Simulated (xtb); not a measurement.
## Si3N3H9: molecular dynamics (part 2 of 2)

The same run, continued: Si3N3H9, SMILES [SiH3]N[SiH]1N[SiH2]N1; GFN1-xTB (xtb 6.7.1). The starting geometry was optimised with GFN1-xTB.

Geometry of the input (Å):
```
Si -2.8696  0.4226  -0.5825
N  -1.1420  0.4495  -0.4265
Si 0.1227  -0.4783  0.3865
N  1.4766  -1.0278  -0.6152
Si 2.6608  -0.1238  0.3202
N  1.3198  0.4516  1.3030
H  -3.3679  -0.6994  0.1864
H  -3.2414  0.2750  -1.9791
H  -3.4362  1.6625  -0.0800
H  -0.7173  1.2137  -0.9536
H  -0.5563  -1.5125  1.1262
H  1.5361  -1.6496  -1.4025
H  3.6130  -0.9493  1.0344
H  3.3515  0.9118  -0.4219
H  1.2501  1.0540  2.1045
```

### The program's output, continued
```
 ---------------------------------------------------------------------------
     1  14 Si   4.292 --     2 N    1.287     7 H    0.943     8 H    0.942
                             9 H    0.942     3 Si   0.115
     2   7 N    3.369 --     1 Si   1.287     3 Si   1.121    10 H    0.866
     3  14 Si   4.788 --     6 N    1.138     4 N    1.138     2 N    1.121
                            11 H    0.930     5 Si   0.268     1 Si   0.115
     4   7 N    3.363 --     5 Si   1.191     3 Si   1.138    12 H    0.916
     5  14 Si   4.567 --     4 N    1.191     6 N    1.191    13 H    0.936
                            14 H    0.936     3 Si   0.268
     6   7 N    3.363 --     5 Si   1.191     3 Si   1.138    15 H    0.917
     7   1 H    0.989 --     1 Si   0.943
     8   1 H    0.989 --     1 Si   0.942
     9   1 H    0.989 --     1 Si   0.942
    10   1 H    0.956 --     2 N    0.866
    11   1 H    0.993 --     3 Si   0.930
    12   1 H    0.960 --     4 N    0.916
    13   1 H    0.992 --     5 Si   0.936
    14   1 H    0.992 --     5 Si   0.936
    15   1 H    0.960 --     6 N    0.917
 ---------------------------------------------------------------------------

Topologies differ in total number of bonds
Writing topology from bond orders to xtbtopo.mol

 dipole moment from electron density (au)
     X       Y       Z
   0.4361   0.3706  -0.2341  total (Debye):    1.572

           -------------------------------------------------
          | TOTAL ENERGY              -20.202175244451 Eh   |
          | GRADIENT NORM               0.000027215885 Eh/α |
          | HOMO-LUMO GAP               5.687075831371 eV   |
           -------------------------------------------------
           -------------------------------------------------
          |               Molecular Dynamics                |
           -------------------------------------------------
 trajectories on xtb.trj or xtb.trj.<n>

 MD time /ps        :    0.20
 dt /fs             :    0.25
 SCC accuracy       :    2.00
 temperature /K     :  200.00
 max steps          :   800
 block length (av.) :  5000
 dumpstep(trj) /fs  :   20.00    80
 dumpstep(coords)/fs: 1000.00  4000
 H atoms mass (amu) :     1
 # deg. of freedom  :    45
 SHAKE off
         time (ps)    <Epot>      Ekin   <T>   T     Etot       error
      0    0.00      0.00000   0.0798    0.    0.   -20.12237    0.0000
    200    0.05    -20.06336   0.0265  519.  372.   -20.12561   -0.0009
    400    0.10    -20.11331   0.0342  519.  480.   -20.12813    0.0016
    600    0.15    -20.13057   0.0352  527.  494.   -20.12696    0.0005
 average properties
 Epot               :  -20.138944222391153
 Epot (accurate SCC):  -20.163877442519091
 Ekin               :   3.7569691648361520E-002
 Etot               :  -20.101374530742792
 T                  :   527.27028863475903
 normal exit of md()

------------------------------------------------------------------------
------------------------------------------------------------------------
 total:
 *  cpu-time:     0 d,  0 h,  0 min, 36.399 sec
 * ratio c/w:     0.983 speedup
 SCF:
 *  cpu-time:     0 d,  0 h,  0 min,  0.049 sec
 * ratio c/w:     0.994 speedup
 MD:
 *  cpu-time:     0 d,  0 h,  0 min, 36.330 sec
 * ratio c/w:     0.983 speedup
```

### Standard error
```
normal termination of xtb
```

### Trajectory as extended XYZ (Å, eV, eV/Å), 10 frames, from step=0 to step=9
```
15
Properties=species:S:1:pos:R:3 step=0 time_fs=0.0 energy=-549.72919
Si   -2.8696    0.4226   -0.5825
N    -1.1420    0.4495   -0.4265
Si    0.1227   -0.4783    0.3865
N     1.4766   -1.0278   -0.6152
Si    2.6608   -0.1238    0.3202
N     1.3198    0.4516    1.3030
H    -3.3679   -0.6994    0.1864
H    -3.2414    0.2750   -1.9791
H    -3.4362    1.6625   -0.0800
H    -0.7173    1.2137   -0.9536
H    -0.5563   -1.5125    1.1262
H     1.5361   -1.6496   -1.4025
H     3.6130   -0.9493    1.0344
H     3.3515    0.9118   -0.4219
H     1.2501    1.0540    2.1045
15
Properties=species:S:1:pos:R:3 step=1 time_fs=20.0 energy=-548.60294
Si   -2.9558    0.4691   -0.6021
N    -1.1895    0.4228   -0.4042
Si    0.1432   -0.4409    0.3679
N     1.5155   -1.0447   -0.6076
Si    2.7024   -0.1013    0.3109
N     1.3796    0.3636    1.3854
H    -3.3047   -0.8925    0.1013
H    -3.1675    0.2650   -2.1139
H    -3.9128    1.4462   -0.0961
H    -0.8477    0.7056   -1.3080
H    -0.4788   -1.3846    1.2432
H     1.5614   -1.9282   -1.0843
H     3.7346   -1.0741    1.1139
H     3.5305    0.9415   -0.5773
H     1.3622    1.1133    2.1048
15
Properties=species:S:1:pos:R:3 step=2 time_fs=40.0 energy=-548.78631
Si   -2.9949    0.4129   -0.6074
N    -1.2380    0.3967   -0.5229
Si    0.1654   -0.4223    0.4256
N     1.5016   -1.0842   -0.5488
Si    2.7287   -0.1343    0.3142
N     1.4436    0.4303    1.3450
H    -3.9470   -0.5360   -0.0927
H    -3.2245    0.5436   -2.0304
H    -3.0750    1.7489    0.0897
H    -0.8326    1.1884   -0.9849
H    -0.6097   -1.5861    0.9706
H     1.5764   -1.2831   -1.5357
H     3.8035   -0.8284    0.9361
H     3.2130    0.9870   -0.4117
H     1.2885    0.9255    2.2793
15
Properties=species:S:1:pos:R:3 step=3 time_fs=60.0 energy=-548.84401
Si   -2.9367    0.4651   -0.6151
N    -1.1721    0.2443   -0.4738
Si    0.1266   -0.4282    0.4051
N     1.5077   -0.9852   -0.5999
Si    2.7256   -0.1399    0.3023
N     1.3299    0.4505    1.3488
H    -3.3550   -0.7412   -0.0373
H    -3.4585    0.5526   -1.9326
H    -3.5604    1.5969    0.0761
H    -0.8963    1.2018   -0.5947
H    -0.3610   -1.3285    1.4247
H     1.4297   -1.6955   -1.3233
H     3.6606   -0.9847    0.8811
H     3.3986    0.8337   -0.4186
H     1.4610    1.0434    2.2512
15
Properties=species:S:1:pos:R:3 step=4 time_fs=80.0 energy=-548.64616
Si   -2.8894    0.4508   -0.6028
N    -1.1589    0.3883   -0.3859
Si    0.1513   -0.5170    0.4515
N     1.4192   -0.9665   -0.6929
Si    2.6498   -0.1162    0.3285
N     1.3882    0.5076    1.2580
H    -3.5656   -0.8638   -0.1615
H    -2.9254    0.5022   -2.1248
H    -3.4385    1.4941    0.2225
H    -0.7323    0.7865   -1.2157
H    -0.5033   -1.6148    1.0304
H     1.6304   -1.7650   -1.2878
H     3.4723   -1.1319    1.2878
H     3.6149    0.9112   -0.4113
H     1.1117    1.3122    1.9418
15
Properties=species:S:1:pos:R:3 step=5 time_fs=100.0 energy=-548.64487
Si   -2.8365    0.4118   -0.5873
N    -1.0759    0.4743   -0.3448
Si    0.1431   -0.5610    0.4327
N     1.4751   -0.9882   -0.6521
Si    2.6120   -0.1464    0.3196
N     1.2360    0.6122    1.2123
H    -3.8101   -0.6999   -0.3630
H    -3.1461    0.8638   -1.9723
H    -3.2342    1.6223    0.1736
H    -0.5414    0.5469   -1.2032
H    -0.3223   -1.6081    1.3825
H     1.3930   -1.2753   -1.6185
H     3.5925   -1.0408    1.0580
H     3.3978    0.8299   -0.4601
H     1.3227    1.2080    2.1188
15
Properties=species:S:1:pos:R:3 step=6 time_fs=120.0 energy=-548.57659
Si   -2.8034    0.4850   -0.5728
N    -1.0895    0.2719   -0.4533
Si    0.1176   -0.5024    0.4366
N     1.4274   -1.0366   -0.6661
Si    2.6171   -0.1010    0.3184
N     1.2888    0.5324    1.2154
H    -2.9986   -0.8466   -0.2177
H    -3.0558    0.7551   -1.9036
H    -3.4877    1.2002    0.4990
H    -0.8423    1.2186   -0.7826
H    -0.5825   -1.4936    1.1997
H     1.5539   -1.8118   -1.3094
H     3.4461   -0.8569    1.0208
H     3.2717    0.8809   -0.3286
H     1.1138    1.0523    2.1280
15
Properties=species:S:1:pos:R:3 step=7 time_fs=140.0 energy=-548.75192
Si   -2.8573    0.4365   -0.5427
N    -1.1201    0.4296   -0.6023
Si    0.1233   -0.5308    0.4097
N     1.4817   -1.0838   -0.5274
Si    2.6332   -0.0846    0.2733
N     1.3137    0.4767    1.3631
H    -3.6510   -0.7918   -0.5785
H    -3.3642    1.1120   -1.8253
H    -3.3557    1.4792    0.3229
H    -0.5254    1.2628   -0.7717
H    -0.4209   -1.5946    1.1680
H     1.5994   -1.8893   -1.1205
H     3.7050   -0.8729    1.0829
H     3.3854    0.9774   -0.6383
H     1.2680    1.3495    1.9219
15
Properties=species:S:1:pos:R:3 step=8 time_fs=160.0 energy=-548.73983
Si   -2.8934    0.4686   -0.5706
N    -1.1263    0.4775   -0.4889
Si    0.1116   -0.4709    0.3665
N     1.5627   -1.2569   -0.4544
Si    2.6632   -0.0440    0.3029
N     1.3054    0.3986    1.2806
H    -3.3569   -0.9729   -0.3203
H    -3.2527    1.1067   -1.8595
H    -3.2835    0.9594    0.7602
H    -0.8390    0.7684   -1.4562
H    -0.8266   -1.3278    1.1661
H     1.5373   -1.6240   -1.3874
H     3.9127   -0.6986    0.9894
H     3.0809    1.0119   -0.7506
H     1.2351    0.9314    2.1275
15
Properties=species:S:1:pos:R:3 step=9 time_fs=180.0 energy=-548.59636
Si   -2.8660    0.4597   -0.5216
N    -1.1389    0.4204   -0.5456
Si    0.1142   -0.4620    0.3280
N     1.5021   -1.2031   -0.4392
Si    2.6571   -0.0637    0.2764
N     1.3269    0.4282    1.3419
H    -3.2987   -0.8164   -0.9191
H    -3.3262    1.1876   -1.6354
H    -3.6332    1.2111    0.4718
H    -0.7566    0.8983   -1.4069
H    -0.3758   -1.5171    1.1932
H     1.7246   -2.0373   -0.9375
H     3.6820   -0.5229    0.9905
H     3.0817    0.9684   -0.4442
H     1.1633    0.9684    2.1269
```

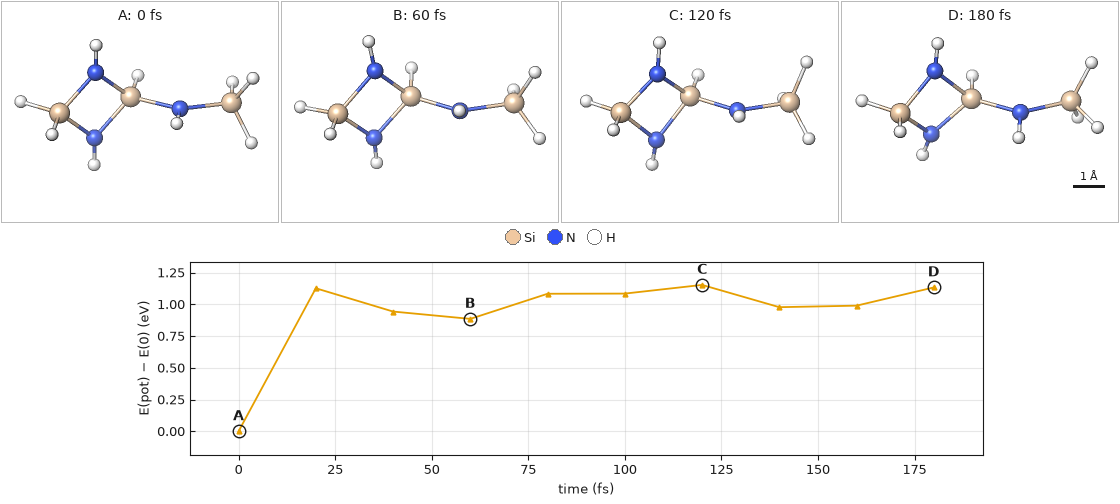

Fig. 1: Frames of the molecular dynamics (ball-and-stick, seen at a tilt) above the curves, on which the letters mark them. The trajectory kept here has 10 frames over 180 fs. The potential energy ends 1.133 eV above its first value. After an unweighted best fit of the last frame on the first, the root-mean-square displacement is 0.50 Å, and H7 has moved furthest (1.00 Å).

### Summary

```tsv
quantity	value
outcome	finished
trajectory	10 frames kept, 180 fs
electrons treated	36
potential energy (first step)	−20.202175 hartree
dispersion energy (first step)	−0.006584 hartree
basis functions (first step)	60
wall time	37 s
peak memory	0.071 GiB
```

### Remarks

Settings noted for this run: method = gfn1-xtb; task = md; geo = {"prev": "A"}; x = {"md_temperature": 200, "md_time": 0.2, "time_step": 0.25, "md_dump": 20, "hydrogen_mass": 1, "shake": 0, "nvt": "false"}. So short a trajectory is not equilibrated.

Hardware: one thread of Intel Xeon at 2.5 GHz (Skylake/Cascade Lake). The host was shared with other jobs.
